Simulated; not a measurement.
## What a change does: single-point calculation on CH$_{5}$NOZn

System: CH$_{5}$NOZn, SMILES C[O][Zn][NH2].
Method of run 1: RKS SPW92 (LDA)/def2-TZVPP.

The geometry comes from this level: PBE0-D4/def2-TZVP. Text and figures count atoms from 1; the logs count them from 0 in places.

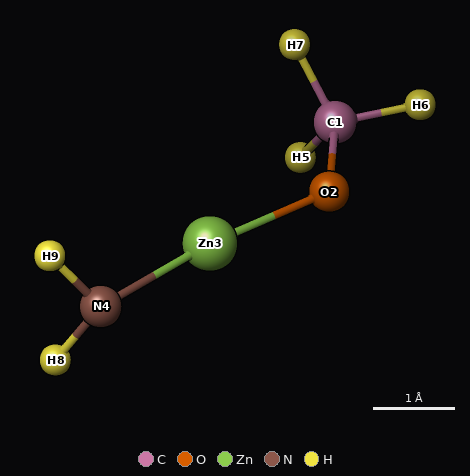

Figure 1. The structure (ball-and-stick view, seen at a tilt; atoms are numbered from 1 in the order of the input). Sticks mark near contacts. Bond lengths as drawn: C–H 1.10 Å, C–O 1.40 Å, H–N 1.01 Å, N–Zn 1.81 Å and O–Zn 1.77 Å.

## Input file, run 1
```yaml
crystal:
  periodic: [false, false, false]
  atoms:
    - {symbol: C, position_ang: [0.284240, 1.917008, 0.137099]}
    - {symbol: O, position_ang: [0.548212, 0.710748, 0.792967]}
    - {symbol: Zn, position_ang: [0.056255, -0.900115, 0.254107]}
    - {symbol: N, position_ang: [-0.326358, -2.637085, -0.079509]}
    - {symbol: H, position_ang: [0.726041, 1.962764, -0.868483]}
    - {symbol: H, position_ang: [0.718460, 2.737570, 0.720006]}
    - {symbol: H, position_ang: [-0.790919, 2.122685, 0.036377]}
    - {symbol: H, position_ang: [0.091110, -3.031151, -0.911583]}
    - {symbol: H, position_ang: [-1.307041, -2.882424, -0.080991]}
basis:
  gaussian: {orbitals: def2-TZVPP}
hamiltonian: {xc: lda}
output: {orbitals: {seedname: orbitals}}
```

Launched with:
```bash
dft run in.yaml --threads 4 --pin off --events-out ev --progress --plain --max-ram 10444MiB
```

Hardware: 4 threads of AMD EPYC, 15 GiB of memory available, shared host.

## Output (run 1)
```
Functional definition: SPW92
  exchange = slater_x
  correlation = pw_c
1280 factors; their error is unknown
mean field evaluation 1: about -52937.6103 eV, gradient 1.2e2 eV
mean field evaluation 2: about -52798.9911 eV, gradient 2.8e2 eV
mean field evaluation 4: about -52958.0503 eV, gradient 4.6e1 eV
mean field evaluation 8: about -52961.7043 eV, gradient 1.9e-1 eV
mean field evaluation 16: about -52961.6857 eV, gradient 4.9e-4 eV
mean field -52961.68566133 eV, -1946.3060493338 hartree, gradient 8.8e-5 eV, S^2 0.000000; 0 other end points of the search recorded, 0 dependent functions left out
reference -52961.68570788 eV, -1946.3060510448 hartree; 28, 28 occupied and 199, 199 virtual orbitals, 1280 factors
Total energy: -52961.68570788 eV, -1946.3060510448 hartree
```

The input of run 2 differs as follows (lines with − go, lines with + come):
```diff
-hamiltonian: {xc: lda}
+hamiltonian: {xc: {name: r2SCAN0}, dispersion: d4}
```

What does this change do to the results?

The total energies belong to different models, so their difference says nothing on which is more stable or more accurate. The HOMO goes from −5.91 to −7.27 eV. The LUMO goes from −1.67 to −0.42 eV.

## Output (run 2)
```
Functional definition: r2SCAN0
  parameter a = 0.25
  parameter k0 = 0.174
  parameter k1 = 0.065
  parameter a1 = 4.9479
  exchange = (1 - a)*r2scan_x(k0 = k0, k1 = k1, a1 = a1) + a*exact_x
  correlation = r2scan_c
1365 factors; their error is unknown
mean field evaluation 1: about -53060.5043 eV, gradient 8.4e1 eV
mean field evaluation 2: about -53034.4478 eV, gradient 1.4e2 eV
mean field evaluation 4: about -53072.8059 eV, gradient 9.7e0 eV
mean field evaluation 8: about -53072.9484 eV, gradient 1.8e-1 eV
mean field evaluation 16: about -53073.0324 eV, gradient 9.3e-5 eV
mean field -53073.03240306 eV, -1950.3979666192 hartree, gradient 2.8e-5 eV, S^2 0.000000; 0 other end points of the search recorded, 0 dependent functions left out
reference -53073.03241511 eV, -1950.3979670618 hartree; 28, 28 occupied and 199, 199 virtual orbitals, 1365 factors
Total energy: -53073.06831353 eV, -1950.3992863043 hartree
```

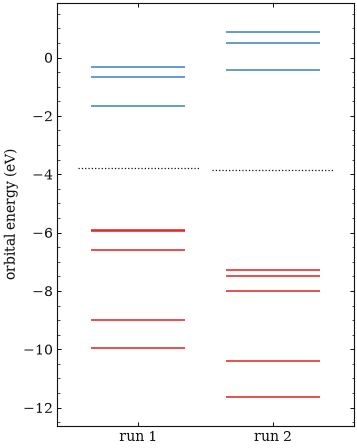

Figure 2. The five highest filled and three lowest empty orbital energies of the two runs; the dotted lines part filled from empty levels. The HOMO–LUMO gap is 4.24 eV in run 1 and 6.86 eV in run 2.

## The two runs side by side

```tsv
quantity	run 1	run 2
outcome	converged	converged
total energy (hartree)	−1946.306051	−1950.399286
HOMO (eV)	−5.91	−7.27
LUMO (eV)	−1.67	−0.42
basis functions	227	227
```

Of two timed runs behind this (inputs of 9 atoms), the shorter took 0.4 s of wall time and the longer 1.4 s, on 4 threads of AMD EPYC 9R45. The machines were shared, and the program was a development build.
